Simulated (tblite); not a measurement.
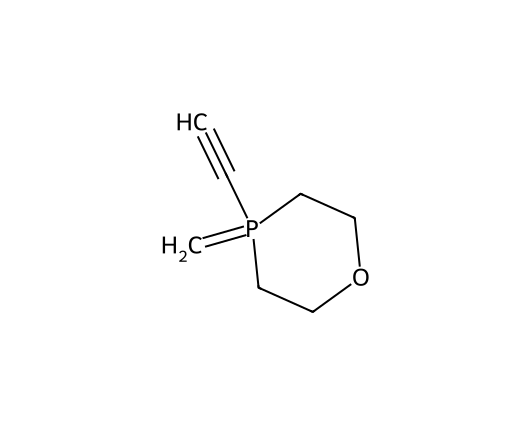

(Drawn from a calculation with tblite.)

A structural formula.

> Write the SMILES.

C#CP1(=C)CCOCC1

> Give the formula, hydrogens included.

C7H11OP.

> An optimisation with GFN2-xTB gave a structure of which point group?

C1.

Run time: the GFN2-xTB harmonic vibrations run behind this (20 atoms in its input) needed 0.69 s (wall time) on one thread of Intel Xeon 6975P-C, with a peak memory of 0.18 GiB. The host was shared, so the time is rough.
